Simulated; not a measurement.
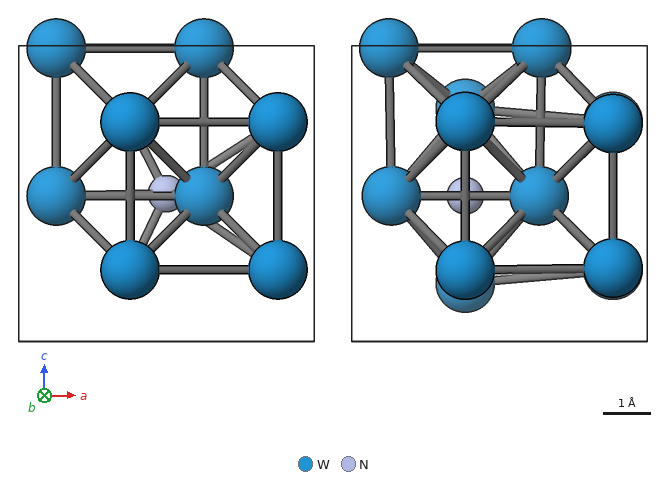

Two geometries of a defect cell of composition W$_{16}$N, drawn at one scale. One is the start of a relaxation, the other its converged end. A ball-and-stick model of the cell of the calculation (origin shifted), seen along the b axis.

All numbers below come from DFT PBE-D3(BJ), scalar-relativistic, plane waves, PAW. (plane-wave cutoff 420 eV; k-point mesh 3 × 3 × 3; occupations fermi dirac; smearing width 0.1 eV; no spin polarisation; atoms relaxed in a fixed cell; force threshold 0.03 eV/Å; at most 60 steps)

### Which one is relaxed?

The right one is the relaxed one. It is an interstitial N in bcc W. The run was meant to prepare an end point of a later path (interstitial hop) calculation, from a guessed geometry; whether the relaxed structure still is that end point isn't judged here. After 16 accepted moves (17 points after the start) the energy has fallen by 3.378 eV per cell of the calculation. The largest force component goes from 10 to 0.017 eV/Å. 1 step only repeated the SCF at the same geometry. The forces were under the threshold at step 4 (counted from 0), but the run went on from there. The largest move is that of the N atom, 0.73 Å along −a. Largest moves by element: N 0.73 Å, W 0.29 Å. The cell doesn't change. Near-neighbour distances that change, for instance: N–W 2.832 → 3.537 Å, N–W 2.886 → 3.538 Å, N–W 2.837 → 2.233 Å, W–W 3.160 → 3.733 Å. Bond angles that change, for instance: W–N–W 127.5° → 180.0°, W–N–W 126.1° → 90.0°, W–N–W 150.6° → 180.0°.

Limits of the set-up: the cell has an odd number of electrons but was run without spin polarisation; the periodic images lie only 6.3 Å apart, so the values are limited by the cell's size.

The PBE-D3(BJ) relaxation behind this (17 atoms in its input) took 2.4 min on 4 threads of Intel Xeon Platinum 8488C (Sapphire Rapids), with a peak memory of 1.4 GiB. The command was `dft run input.yaml --threads 4 --pin off --max-ram 10240MiB --backend cpu --events-out ev --progress --plain --runs-dir out`. The host was shared with other jobs. The program was a development build.
